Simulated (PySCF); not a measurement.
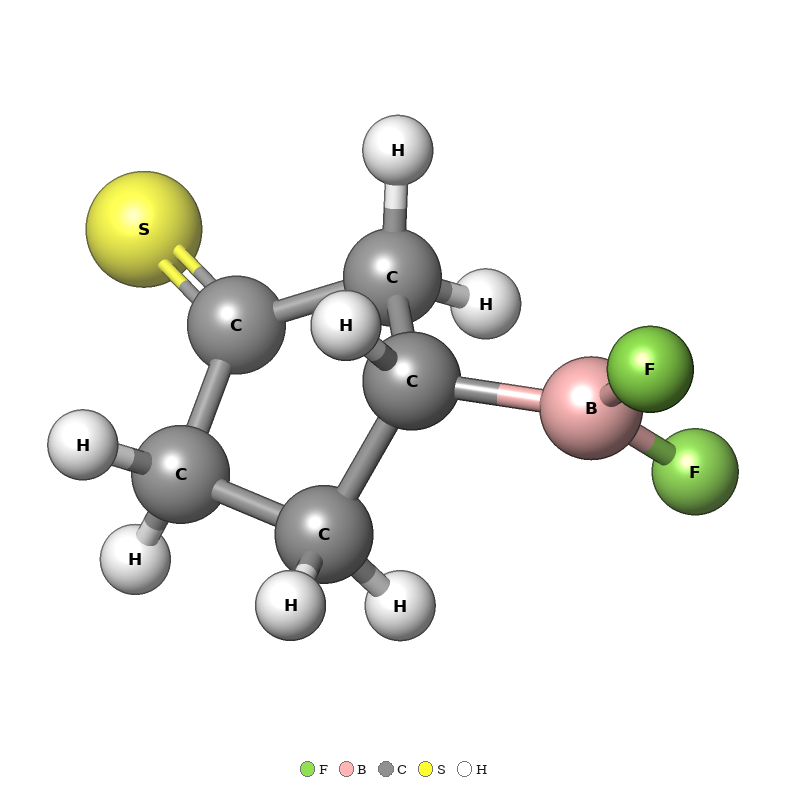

The computed structure is the end point of a GFN2-xTB optimisation. No frequency run is at hand to confirm it as a minimum. Method: PBE0/def2-SVPD, gas phase (PySCF 2.14.0). Excitations: vertical, linear response.

### What is the dipole moment?

2.16 D.

### Give the lowest vertical singlet excitation at this level.

2.48 eV.

### Estimate the HOMO energy (Kohn–Sham orbital).

−6.44 eV.

### Give the LUMO energy (Kohn–Sham orbital) at this level.

−2.20 eV.

The geometry is semi-empirical. Around B such bond lengths and angles can be off by a tenth of an ångström or more and by several degrees, and values that hang on the shape move with them.

Time and hardware: the TDDFT PBE0/def2-SVPD run behind this (16 atoms in its input) took 57 s on one thread (processor not recorded).
